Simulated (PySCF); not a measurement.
**C3H12O3SSi2 (SMILES C[SiH2]O[SiH2]CS(C)(=O)=O): density, localisation and related maps**

Input

```
{"job": {"kind": "nmr", "xc": "PBE0", "basis": "pcSseg-1"}, "charge": 0, "multiplicity": 1}
C     -4.099944     0.428289    -0.019849
Si    -3.031712    -1.100222     0.305394
O     -1.449887    -0.698717     0.237471
Si    -0.293001     0.370102    -0.125802
C      1.322051    -0.526187     0.280307
S      2.513979     0.701083    -0.203568
C      4.138869    -0.024120     0.189634
O      2.339140     1.867302     0.618380
O      2.444018     0.882640    -1.627552
H     -5.159180     0.192853     0.008794
H     -3.912880     1.200311     0.721779
H     -3.880985     0.856828    -0.994332
H     -3.202627    -1.624064     1.660832
H     -3.205340    -2.126884    -0.722060
H     -0.371058     0.674430    -1.550791
H     -0.456593     1.539995     0.731853
H      1.469888    -0.729993     1.333168
H      1.505028    -1.413741    -0.311757
H      4.244782    -0.941639    -0.374087
H      4.179449    -0.201598     1.256306
H      4.897081     0.690275    -0.105185
```

Run with:

```sh
OMP_NUM_THREADS=1 python probes_run.py task.json out
```

Geometry: GFN2-xTB.

All numbers below come from PBE0/pcSseg-1, SCF density, gas phase, non-relativistic (PySCF 2.14.0).

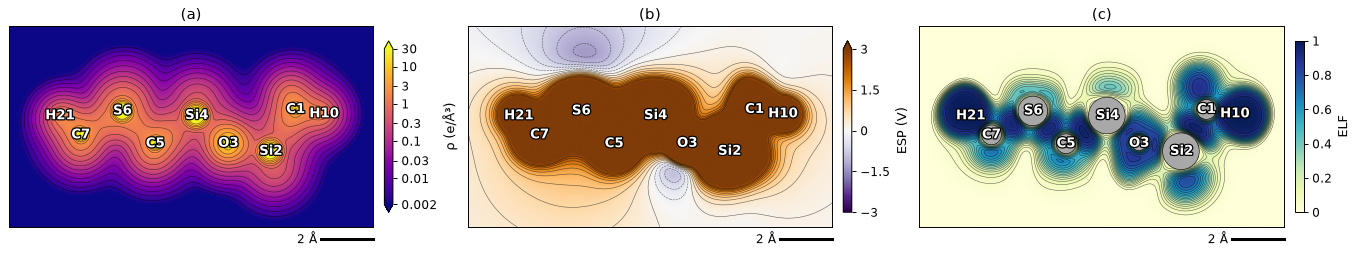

Figure 1. (a) total electron density; (b) molecular electrostatic potential; (c) ELF on the plane of atoms Si4, C5 and S6. Grey discs cover the atomic cores in the ELF map.

Q: Interpret the plot.

A:
- Atoms in the plane: C, Si, O, S and H.
- Si–O (1.62 Å): the density is about 1.1 e/Å³ at the midpoint; the ELF peaks at about 0.85 between the atoms: a short, strongly polar bond.
- C–S (1.78 Å): ρ at the midpoint is about 1.4 e/Å³; the ELF peaks at about 0.95 between the atoms, as expected for a covalent bond.
- C–Si (1.89 Å): ρ at the midpoint is about 0.93 e/Å³; the ELF peaks at about 0.95 between the atoms (a shared electron pair).
- C–H (1.09 Å): ρ at the midpoint is about 1.9 e/Å³; the ELF climbs to about 1 towards the hydrogen, as it does in any bond to H: an ordinary covalent bond to hydrogen.
- C–S (1.82 Å): ρ at the midpoint is about 1.3 e/Å³; the ELF peaks at about 0.95 between the atoms: a covalent bond.
- The ELF also peaks beside O3, away from the bonds: lone-pair regions.
- In this plane, outside the dense part of the molecule, the potential is most negative (−1.4 V) near O8, which lies off the plane.

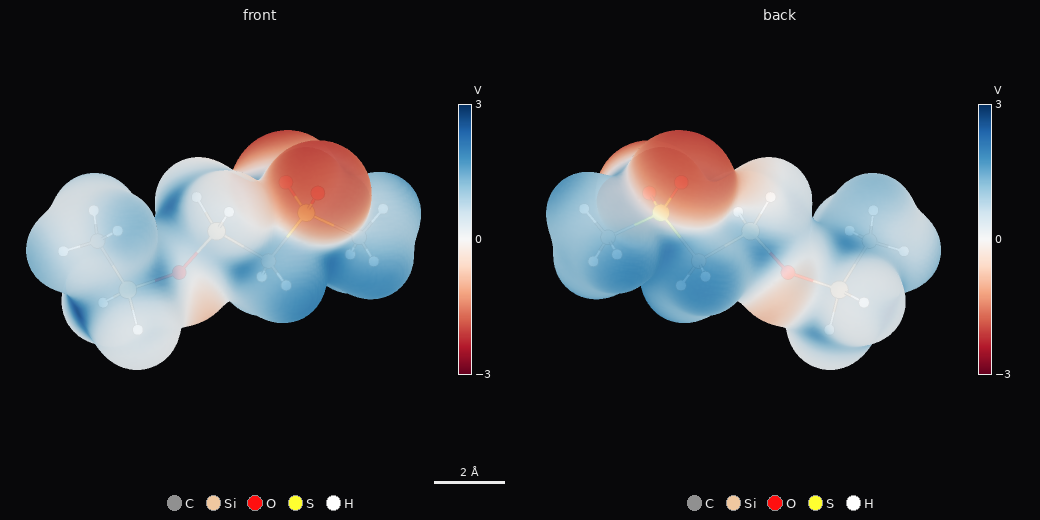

Figure 2. The electrostatic potential painted on the density surface at 0.004 e/bohr³, seen from the front and from behind; red is negative and blue positive.

Q: Describe the electrostatic potential map.

A: The most negative region (about −2.0 V) lies over O8 and O9, the most positive (about +2.2 V) over Si2.

Q: How polar is the molecule by this calculation?

A: Its dipole moment is 3.65 D.

Timing: the PBE0/pcSseg-1 NMR shielding run behind this (21 atoms in its input) took 1.9 min of wall time on one thread of Arm Neoverse N1, with a peak memory of 1.1 GiB. The host was shared with other jobs, which can slow a run.
